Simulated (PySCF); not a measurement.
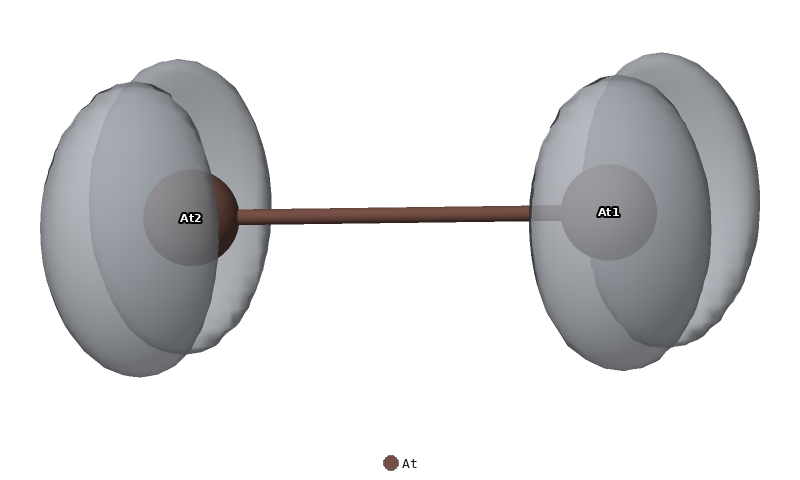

Figure. At$_{2}$ (charge +1, doublet). Isosurface of the ELF at 0.8 (grey), seen from one side. Only the valence region is drawn (cores and ρ < 0.01 e/Å³ removed).

Core potentials replace the inner electrons of At.

The calculation used PBE0/cc-pVDZ(-PP), non-relativistic Hamiltonian with scalar-relativistic core potentials where named, at a bond length of 2.796 Å in PySCF.

### Identify the bonds, lone pairs and shells in this picture.

The ELF exceeds this value in four lobes on At, pointing away from the bonds (non-bonding electrons).

Values along some short contacts:
At–At (2.80 Å): the ELF reaches about 0.55 near the midpoint.
